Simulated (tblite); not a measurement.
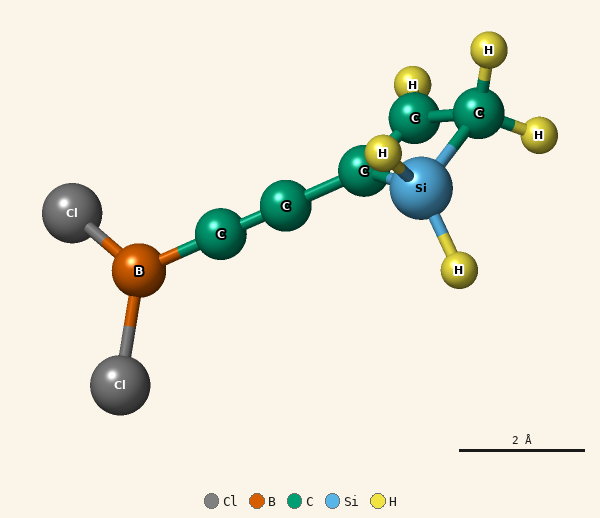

Fig. 1: The structure as given in the input (ball-and-stick view, seen at a tilt).

C₅H₅BCl₂Si: geometry relaxation

- system: C₅H₅BCl₂Si
- method: GFN2-xTB geometry optimisation, gas phase (tblite 0.8.0)

It belongs to a series of runs on one base structure; here: H on C replaced by BCl2.

### Input file
```
{"job": {"kind": "relax", "xc": "GFN2-xTB", "basis": "xTB"}, "charge": 0, "multiplicity": 1}
Cl     4.782100     1.449300    -0.755000
B      3.688600    -0.027300    -1.018300
Cl     4.597000    -1.661900    -1.096500
C      2.201100     0.019400    -0.688600
C      1.040300     0.057800    -0.400800
C     -0.390200     0.098900    -0.095100
C     -1.060900     0.810300     0.741500
C     -2.410400     0.318600     0.518700
Si    -1.772600    -0.831300    -0.748700
H     -0.732200     1.592600     1.470900
H     -2.794100    -0.150000     1.466800
H     -3.160300     1.081900     0.175700
H     -1.830100    -2.262800    -0.431700
H     -2.159200    -0.496000    -2.136300
```

The first line tells a small driver script what to run in tblite; the rest is the geometry in Å.

Run on 1 CPU thread, shared host.

Command:
```bash
OMP_NUM_THREADS=1 python <driver script> task.json out
```

### Output
```
step      E/eV     max force
  0    -686.61266    7.318
  1    -686.92272    8.563
  2    -687.36507    3.085
  3    -687.46866    2.249
  4    -687.55673    0.663
  5    -687.60348    0.474
  6    -687.61161    0.301
  7    -687.62658    0.275
  8    -687.63056    0.224
  9    -687.63473    0.174
 10    -687.63733    0.210
 11    -687.64080    0.204
 12    -687.64334    0.167
 13    -687.64526    0.107
 14    -687.64639    0.085
 15    -687.64717    0.069
 16    -687.64776    0.059
 17    -687.64825    0.058
 18    -687.64867    0.055
 19    -687.64906    0.048
 20    -687.64943    0.057
 21    -687.64978    0.048
 22    -687.65007    0.037
 23    -687.65027    0.035
 24    -687.65040    0.028
 25    -687.65051    0.028
 26    -687.65063    0.034
 27    -687.65074    0.026
 28    -687.65083    0.021
 29    -687.65090    0.029
 30    -687.65098    0.031
 31    -687.65108    0.026
 32    -687.65117    0.025
 33    -687.65123    0.018
 34    -687.65128    0.026
 35    -687.65133    0.026
 36    -687.65139    0.023
 37    -687.65144    0.022
 38    -687.65149    0.020
 39    -687.65156    0.032
 40    -687.65166    0.043
 41    -687.65183    0.048
 42    -687.65203    0.044
 43    -687.65216    0.027
 44    -687.65223    0.019
 45    -687.65228    0.019
 46    -687.65234    0.025
 47    -687.65240    0.020
 48    -687.65245    0.018
 49    -687.65249    0.023
 50    -687.65254    0.023
 51    -687.65259    0.021
 52    -687.65265    0.019
 53    -687.65269    0.016
 54    -687.65272    0.014
 55    -687.65275    0.022
 56    -687.65281    0.024
 57    -687.65286    0.021
 58    -687.65290    0.013
 59    -687.65291    0.008
```

### Trajectory as extended XYZ (Å, eV, eV/Å), 7 of the 60 frames kept, from step=0 to step=59
```
14
Properties=species:S:1:pos:R:3:forces:R:3 step=0 energy=-686.61266
Cl    4.7821    1.4493   -0.7550   -1.1540  -1.4190  -0.4670
B     3.6886   -0.0273   -1.0183    0.9060  -0.2500   1.1360
Cl    4.5970   -1.6619   -1.0965   -0.9800   1.6520  -0.1230
C     2.2011    0.0194   -0.6886    2.9860  -0.0740  -0.9900
C     1.0403    0.0578   -0.4008   -3.6530   0.3490   0.9940
C    -0.3902    0.0989   -0.0951    7.0160  -0.7300  -1.9470
C    -1.0609    0.8103    0.7415   -0.2700   3.1350   2.7980
C    -2.4104    0.3186    0.5187   -3.4990   1.1130   2.2240
Si   -1.7726   -0.8313   -0.7487   -1.5490  -2.9680  -2.9010
H    -0.7322    1.5926    1.4709   -0.3190  -0.7770  -0.7230
H    -2.7941   -0.1500    1.4668   -0.0990   0.4870  -0.7780
H    -3.1603    1.0819    0.1757    0.5530  -0.5100   0.5760
H    -1.8301   -2.2628   -0.4317   -0.0060   0.1290  -0.0680
H    -2.1592   -0.4960   -2.1363    0.0670  -0.1390   0.2680
14
Properties=species:S:1:pos:R:3:forces:R:3 step=10 energy=-687.63733
Cl    4.6995    1.3814   -0.8102   -0.0320  -0.0260  -0.0150
B     3.7272   -0.0515   -0.8796   -0.0400   0.0090  -0.0490
Cl    4.5218   -1.5726   -1.1299   -0.0490   0.0420   0.0040
C     2.2451    0.0201   -0.6984    0.1510   0.0050   0.1460
C     1.0714    0.1114   -0.3835    0.0390  -0.0090  -0.0440
C    -0.2874    0.1043   -0.1257    0.0130   0.0260  -0.0150
C    -1.0360    0.8208    0.7358   -0.0410   0.0020   0.0180
C    -2.4400    0.3255    0.5539   -0.0640   0.0290   0.0460
Si   -1.7777   -0.8772   -0.7977   -0.0850   0.0000   0.0280
H    -0.7257    1.5743    1.4416    0.0540   0.0260   0.0180
H    -2.8518   -0.1119    1.4622    0.0260  -0.0670   0.0430
H    -3.1432    1.1001    0.2512    0.0400   0.0740  -0.0540
H    -1.8372   -2.2926   -0.4589    0.0060  -0.0500  -0.0470
H    -2.1667   -0.5324   -2.1581   -0.0180  -0.0610  -0.0770
14
Properties=species:S:1:pos:R:3:forces:R:3 step=20 energy=-687.64943
Cl    4.6997    1.3868   -0.8371    0.0220   0.0270  -0.0150
B     3.7288   -0.0437   -0.8639   -0.0140   0.0010   0.0150
Cl    4.5021   -1.5664   -1.1458    0.0020  -0.0140  -0.0100
C     2.2584    0.0286   -0.6240    0.0290   0.0040  -0.0080
C     1.0679    0.1072   -0.3791    0.0120  -0.0050   0.0260
C    -0.2949    0.1050   -0.1379    0.0280  -0.0080   0.0100
C    -1.0315    0.8189    0.7365    0.0070  -0.0170  -0.0110
C    -2.4398    0.3334    0.5588   -0.0220   0.0240   0.0110
Si   -1.7948   -0.8740   -0.8014    0.0140  -0.0010  -0.0040
H    -0.7027    1.5683    1.4409   -0.0040  -0.0220  -0.0030
H    -2.8499   -0.1103    1.4650   -0.0060  -0.0190   0.0260
H    -3.1261    1.1227    0.2574   -0.0350   0.0350  -0.0280
H    -1.8379   -2.2977   -0.4903   -0.0060  -0.0230   0.0220
H    -2.1800   -0.5790   -2.1762   -0.0260   0.0160  -0.0300
14
Properties=species:S:1:pos:R:3:forces:R:3 step=30 energy=-687.65098
Cl    4.7106    1.3927   -0.8553    0.0020   0.0030  -0.0100
B     3.7350   -0.0361   -0.8603    0.0090   0.0000   0.0070
Cl    4.4989   -1.5630   -1.1528    0.0030   0.0030  -0.0030
C     2.2675    0.0354   -0.6052   -0.0210   0.0000   0.0000
C     1.0753    0.0976   -0.3619   -0.0130  -0.0080  -0.0050
C    -0.2910    0.0939   -0.1335   -0.0110  -0.0040  -0.0020
C    -1.0319    0.8118    0.7343    0.0080  -0.0010   0.0120
C    -2.4437    0.3377    0.5511    0.0080   0.0120   0.0140
Si   -1.7987   -0.8737   -0.8056    0.0290  -0.0030  -0.0090
H    -0.7012    1.5543    1.4445   -0.0020   0.0010   0.0060
H    -2.8537   -0.1063    1.4580   -0.0140  -0.0090   0.0020
H    -3.1280    1.1308    0.2510    0.0060   0.0080  -0.0180
H    -1.8443   -2.2959   -0.4826   -0.0090  -0.0070   0.0040
H    -2.1956   -0.5796   -2.1791    0.0030   0.0040   0.0010
14
Properties=species:S:1:pos:R:3:forces:R:3 step=39 energy=-687.65156
Cl    4.7116    1.3978   -0.8728   -0.0100  -0.0010   0.0010
B     3.7363   -0.0314   -0.8585    0.0090  -0.0010  -0.0220
Cl    4.4996   -1.5580   -1.1563    0.0020   0.0010   0.0060
C     2.2693    0.0372   -0.5984   -0.0120   0.0010   0.0050
C     1.0766    0.0919   -0.3558   -0.0030  -0.0020   0.0070
C    -0.2895    0.0876   -0.1265   -0.0070  -0.0070  -0.0020
C    -1.0299    0.8045    0.7427   -0.0030  -0.0040   0.0010
C    -2.4431    0.3386    0.5486   -0.0010   0.0090   0.0030
Si   -1.7978   -0.8756   -0.8042    0.0300  -0.0020  -0.0110
H    -0.7001    1.5462    1.4546   -0.0020  -0.0140   0.0010
H    -2.8700   -0.1033    1.4487   -0.0040   0.0160   0.0090
H    -3.1149    1.1370    0.2350   -0.0090   0.0090   0.0060
H    -1.8553   -2.2967   -0.4768   -0.0010   0.0010  -0.0050
H    -2.1934   -0.5762   -2.1773    0.0110  -0.0070   0.0020
14
Properties=species:S:1:pos:R:3:forces:R:3 step=49 energy=-687.65249
Cl    4.6971    1.4117   -0.9077   -0.0070   0.0010  -0.0060
B     3.7335   -0.0249   -0.8712    0.0090  -0.0030   0.0030
Cl    4.5061   -1.5492   -1.1568    0.0020   0.0030   0.0000
C     2.2695    0.0352   -0.5930   -0.0060  -0.0110   0.0010
C     1.0793    0.0780   -0.3363   -0.0010   0.0010   0.0000
C    -0.2864    0.0738   -0.1069   -0.0060  -0.0060  -0.0030
C    -1.0290    0.7903    0.7604   -0.0030  -0.0080   0.0030
C    -2.4455    0.3460    0.5419   -0.0040   0.0060   0.0030
Si   -1.7941   -0.8781   -0.8019    0.0070   0.0110  -0.0010
H    -0.6990    1.5184    1.4860   -0.0030  -0.0030  -0.0080
H    -2.9013   -0.0776    1.4367    0.0040  -0.0120  -0.0030
H    -3.0948    1.1563    0.2103   -0.0030   0.0050  -0.0020
H    -1.8720   -2.2994   -0.4756    0.0050   0.0220   0.0010
H    -2.1641   -0.5809   -2.1831    0.0060  -0.0050   0.0110
14
Properties=species:S:1:pos:R:3:forces:R:3 step=59 energy=-687.65291
Cl    4.6772    1.4208   -0.9319   -0.0030  -0.0020  -0.0050
B     3.7315   -0.0273   -0.8750    0.0040  -0.0050   0.0020
Cl    4.5177   -1.5448   -1.1565    0.0060   0.0020   0.0010
C     2.2692    0.0216   -0.5867   -0.0020   0.0000   0.0020
C     1.0803    0.0687   -0.3247    0.0000   0.0040   0.0040
C    -0.2854    0.0693   -0.0970   -0.0030   0.0030  -0.0050
C    -1.0298    0.7845    0.7696    0.0000  -0.0010   0.0020
C    -2.4479    0.3515    0.5375    0.0010   0.0020  -0.0010
Si   -1.7921   -0.8714   -0.8050    0.0020  -0.0020   0.0000
H    -0.6999    1.5071    1.5004   -0.0040  -0.0010   0.0030
H    -2.9146   -0.0771    1.4245    0.0080   0.0010   0.0000
H    -3.0885    1.1688    0.2064   -0.0020  -0.0010  -0.0040
H    -1.8723   -2.2890   -0.4674   -0.0040  -0.0020  -0.0050
H    -2.1460   -0.5832   -2.1916   -0.0020   0.0020   0.0060
```

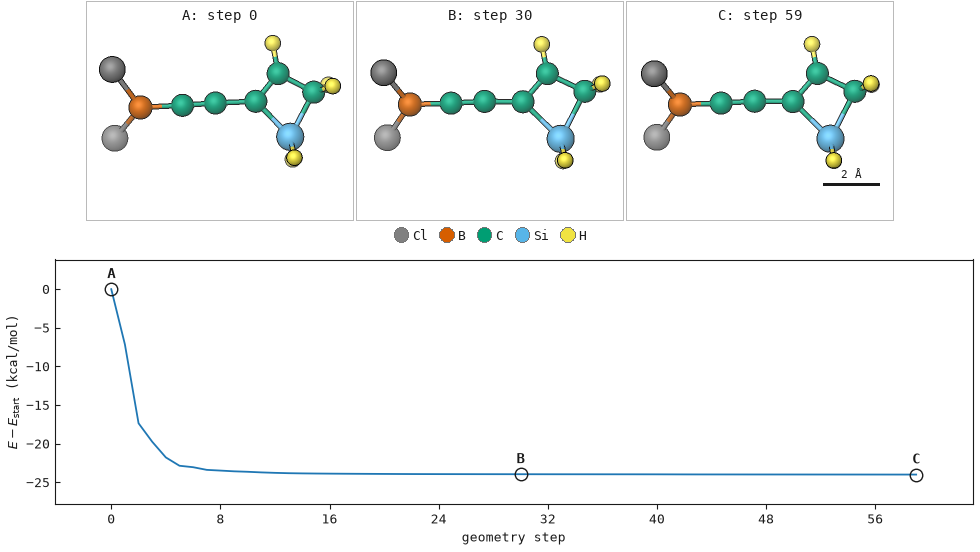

Fig. 2: Frames of the relaxation (ball-and-stick view, seen at a tilt) above the curves, on which the letters mark them (steps are counted from 0).

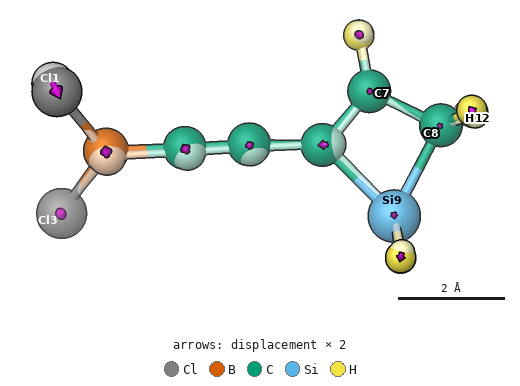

Fig. 3: Start (faint) and end (solid) with the displacements as pink arrows, magnified 2 times (ball-and-stick view, seen at a tilt). The two geometries are laid on each other by the best rigid fit. Over 59 geometry steps the energy falls by 24.0 kcal/mol. Largest force component: 7 eV/Å at the start, 0.008 eV/Å at the end. The largest move after the best rigid fit is that of Cl1, 0.21 Å. By element the largest moves are Cl 0.21 Å, B 0.15 Å, H 0.15 Å, C 0.12 Å, Si 0.07 Å. Among the contacts that change: B2–Cl3 1.872 → 1.732 Å, Cl1–B2 1.856 → 1.730 Å, C6–Si9 1.790 → 1.912 Å, C8–Si9 1.826 → 1.931 Å. Among the angles that change: C6–C7–C8 101.4° → 105.6°, Cl1–B2–Cl3 114.5° → 118.7°, C5–C6–Si9 131.6° → 135.7°. (Atoms are counted from 1 in the order of the input.)

### Key numbers

```json
{"quantity": "outcome", "value": "converged"}
{"quantity": "total energy", "value": "−687.6529 eV"}
{"quantity": "wall time", "value": "0.52 s"}
{"quantity": "peak memory", "value": "0.18 GiB"}
```

Hardware used: one thread of Arm Neoverse V1. The machine was shared with other jobs.
